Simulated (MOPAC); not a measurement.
**C2H4O2 (SMILES C=C(O)O): PM6-D3H4**

Aim: the vertical ionisation energy of C2H4O2 at PM6-D3H4, from 2 runs. 

The calculation is run with MOPAC 23.2.5.

2 further runs of the same task are left out: 2 set aside as unsound or not needed.

### 1 Starting point

C2H4O2: 8 atoms, total charge 0, spin state singlet. As SMILES, `C=C(O)O`. Geometry: optimised at PM6-D3H4. This is one conformer, not always the lowest.

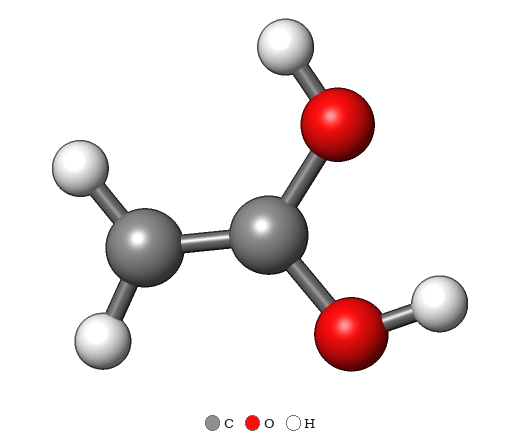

The structure, seen from a chosen angle (carbon grey, oxygen red, hydrogen white).

### 2 Vibrational wavenumbers at PM6-D3H4

calc.mop reads:

```
PM6-D3H4 CHARGE=0 THERMO FORCE SINGLET AUX(PRECISION=6) THREADS=1
C2H4O2 frequencies
C=C(O)O
C -0.882629 1 0.330459 1 -0.675031 1
C 0.203773 1 0.065284 1 0.047876 1
O 1.281332 1 0.893050 1 0.137885 1
O 0.469850 1 -1.046585 1 0.826747 1
H -0.960766 1 1.252620 1 -1.246046 1
H -1.732314 1 -0.333151 1 -0.739815 1
H 1.985885 1 0.504066 1 0.731658 1
H -0.259720 1 -1.710240 1 0.824907 1
```

Command:

```console
$ mopac calc.mop
```

calc.out:

```text
MOPAC v23.2.5
PM6-D3H4 CALCULATION RESULTS
[...]
           Empirical Formula: C2 H4 O2  =     8 atoms
      MOLECULAR POINT GROUP   :   Cs
[...]
 DIPOLE           X         Y         Z       TOTAL
 POINT-CHG.     0.066    -1.266    -0.000     1.268
 HYBRID         0.542    -0.368    -0.000     0.655
 SUM            0.608    -1.635    -0.000     1.744
          GRADIENT NORM =   0.00731
[...]
          ZERO POINT ENERGY      33.331 KCAL/MOL
[...]
 FREQUENCY           281.14         O 4 -- H 8         +86.2% (100.5%)      0.0%
[...]
 FREQUENCY           360.31         O 3 -- H 7         +68.4% ( 98.5%)      0.0%
[...]
 FREQUENCY          2524.34         O 4 -- H 8         +99.1% ( 99.6%)     97.9%
[...]
 FREQUENCY          2548.38         O 3 -- H 7         +98.2% ( 99.2%)     97.2%
[...]
 FREQUENCY          2722.92         C 1 -- H 5         +54.5% ( 76.8%)     98.7%
[...]
 FREQUENCY          2846.67         C 1 -- H 6         +54.8% ( 72.5%)     96.9%
[...]
   TEMP. (K)   PARTITION FUNCTION   H.O.F.    ENTHALPY  HEAT CAPACITY ENTROPY
                                   KCAL/MOL   CAL/MOLE    CAL/K/MOL  CAL/K/MOL
 298.00  VIB.     0.2558D+01                  1194.7890    10.2281     5.8760
         ROT.     0.3658D+05                   888.2803     2.9808    23.8606
         INT.     0.9357D+05                  2083.0693    13.2089    29.7366
         TRA.     0.4499D+27                  1480.4672     4.9680    38.1957
         TOT.                      -78.885    3563.5365    18.1769    67.9323
 200.00  VIB.     0.1425D+01                   392.2886     6.0462     2.6658
         ROT.     0.2011D+05                   596.1613     2.9808    22.6719
[...]
           FORCE CONSTANT IN CARTESIAN COORDINATES (Millidynes/A)
    ATOM   CHEMICAL       X               Y               Z
   NUMBER   SYMBOL  FORCE CONSTANT  FORCE CONSTANT  FORCE CONSTANT
      1       C       16.219564        6.702189        1.746069
      2       C       18.713156        8.303092        1.856792
      3       O        5.835839        5.865761        0.310903
      4       O        4.216295        6.912513        0.318894
      5       H        1.751884        3.273852        0.302964
      6       H        1.897278        3.169082        0.282722
      7       H        3.677220        0.811542        0.080441
      8       H        1.024899        3.321048        0.044135
[...]
 * JOB ENDED NORMALLY *
[...]
```

Wall time 0.1 s (1 thread of Arm Neoverse V1, shared host).

### 3 The doublet cation: the energy at PM6-D3H4

c2h4o2.mop reads:

```
PM6-D3H4 1SCF CHARGE=1 DISP AUX(PRECISION=9) THREADS=1
C2H4O2 energy

C     -0.882629 1     0.330459 1    -0.675031 1
C      0.203773 1     0.065284 1     0.047876 1
O      1.281332 1     0.893050 1     0.137885 1
O      0.469850 1    -1.046585 1     0.826747 1
H     -0.960766 1     1.252620 1    -1.246046 1
H     -1.732314 1    -0.333151 1    -0.739815 1
H      1.985885 1     0.504066 1     0.731658 1
H     -0.259720 1    -1.710240 1     0.824907 1
```

Command:

```console
$ mopac c2h4o2.mop
```

c2h4o2.out:

```text
MOPAC v23.2.5
PM6-D3H4 CALCULATION RESULTS
[...]
           Empirical Formula: C2 H4 O2  =     8 atoms
      MOLECULAR POINT GROUP   :   Cs
[...]
     SCF FIELD WAS ACHIEVED
[...]
                              SUM =        132.56249 KCAL/MOL = FINAL HEAT OF FORMATION
          TOTAL ENERGY            =       -872.96748 EV
          ELECTRONIC ENERGY       =      -2423.89215 EV
          CORE-CORE REPULSION     =       1550.92468 EV
          COSMO AREA              =         93.24 SQUARE ANGSTROMS
          COSMO VOLUME            =         75.12 CUBIC ANGSTROMS
          IONIZATION POTENTIAL    =         17.458070 EV
          ALPHA SOMO LUMO (EV)    =        -17.458 -6.618
          BETA  SOMO LUMO (EV)    =        -18.247 -8.824
          NO. OF ALPHA ELECTRONS  =         12
          NO. OF BETA  ELECTRONS  =         11
          MOLECULAR WEIGHT        =         60.0524         POINT GROUP:  Cs
[...]
                             CARTESIAN COORDINATES
   1    C       -0.882629000     0.330459000    -0.675031000
   2    C        0.203773000     0.065284000     0.047876000
   3    O        1.281332000     0.893050000     0.137885000
   4    O        0.469850000    -1.046585000     0.826747000
   5    H       -0.960766000     1.252620000    -1.246046000
   6    H       -1.732314000    -0.333151000    -0.739815000
   7    H        1.985885000     0.504066000     0.731658000
   8    H       -0.259720000    -1.710240000     0.824907000
           Empirical Formula: C2 H4 O2  =     8 atoms
      MOLECULAR POINT GROUP   :   Cs
[...]
              NET ATOMIC CHARGES AND DIPOLE CONTRIBUTIONS
  ATOM NO.   TYPE          CHARGE      No. of ELECS.   s-Pop       p-Pop
    1          C          -0.233836        4.2338     1.16088     3.07295
    2          C           0.549805        3.4502     1.10590     2.34430
    3          O          -0.214654        6.2147     1.82664     4.38802
    4          O          -0.336365        6.3364     1.82428     4.51209
    5          H           0.254492        0.7455     0.74551
    6          H           0.239378        0.7606     0.76062
    7          H           0.374115        0.6259     0.62589
    8          H           0.367065        0.6329     0.63293
 DIPOLE           X         Y         Z       TOTAL
 POINT-CHG.    -2.117    -0.551    -0.795     2.328
 HYBRID         0.278    -0.399     0.376     0.615
 SUM           -1.839    -0.950    -0.419     2.112
[...]
                    (S**2)  =    0.760812
[...]
 * JOB ENDED NORMALLY *
[...]
```

Run time: 0.04 s. Hardware: 1 thread of Arm Neoverse V1, shared host.

### 4 Results

Level: PM6-D3H4.

```
                                          quantity           value
                run 2, PM6-D3H4: heat of formation  -78.9 kcal/mol
       run 2, PM6-D3H4: lowest harmonic wavenumber        281 cm⁻¹
      run 2, PM6-D3H4: highest harmonic wavenumber       2847 cm⁻¹
                run 2, PM6-D3H4: zero-point energy    139.5 kJ/mol
                      doublet cation: total energy    -32.08096 Eh
        doublet cation: HOMO energy (over α and β)       -17.46 eV
        doublet cation: LUMO energy (over α and β)        -8.82 eV
                 doublet cation: dispersion energy    -1.83 kJ/mol
                 doublet cation: heat of formation  132.6 kcal/mol
                              doublet cation: ⟨S²⟩           0.761
vertical ionisation energy (to the doublet cation)        9.169 eV
```

Removing an electron at fixed nuclei costs 9.17 eV (211 kcal/mol). All 18 modes (run 2, PM6-D3H4) are real, so the shape is a minimum at this level.
